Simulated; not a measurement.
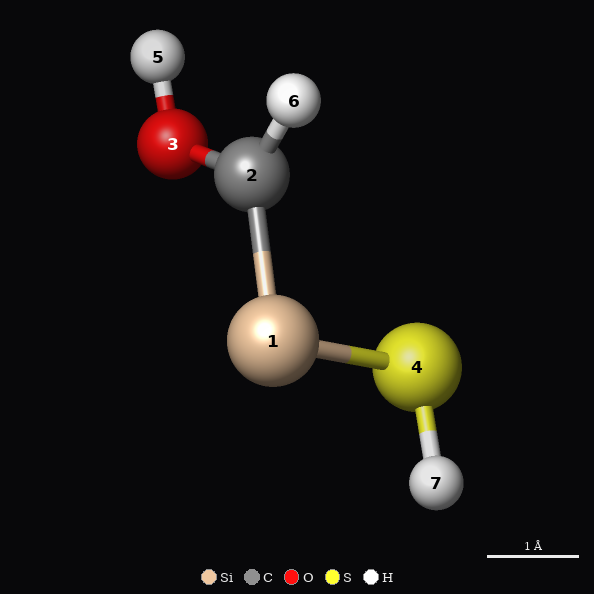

The species has charge +1 and is a spin singlet. Computed geometry: PBE0-D4/def2-TZVP optimisation. No frequency run is at hand to confirm it as a minimum.

Which atoms are bonded, and how long are the bonds?

| bond | length (Å) |
| --- | --- |
| Si1–C2 | 1.923 |
| Si1–S4 | 2.083 |
| C2–O3 | 1.272 |
| C2–H6 | 1.100 |
| O3–H5 | 0.976 |
| S4–H7 | 1.349 |

The PBE0-D4/def2-TZVP run behind this (7 atoms in its input) took 26 s on 2 threads of AMD EPYC 7R13. The host was shared, and the program was a development build.
